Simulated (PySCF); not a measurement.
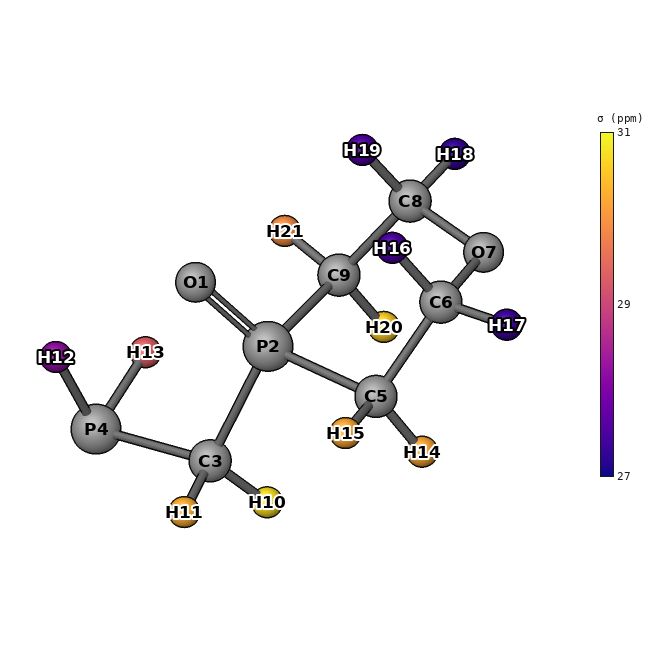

Atoms are coloured by their isotropic NMR shieldings (H only, the others grey). The geometry was computed by an optimisation with GFN2-xTB. No frequency run is at hand to confirm it as a minimum. Level of theory: GIAO PBE0/pcSseg-1 NMR shielding, non-relativistic, gas phase (PySCF 2.14.0).

Give the isotropic NMR shieldings of the H atoms atom by atom.

| atom | σ (ppm) |
| --- | --- |
| H10 | 30.74 |
| H11 | 30.29 |
| H12 | 28.21 |
| H13 | 29.36 |
| H14 | 30.20 |
| H15 | 30.21 |
| H16 | 27.51 |
| H17 | 27.36 |
| H18 | 27.29 |
| H19 | 27.54 |
| H20 | 30.58 |
| H21 | 29.94 |

The geometry is semi-empirical. Around P such bond lengths and angles can be off by a tenth of an ångström or more and by several degrees, and values that hang on the shape move with them.

The PBE0/pcSseg-1 NMR shielding run behind this (21 atoms in its input) took 2.9 min (wall time) on one thread (processor not recorded).
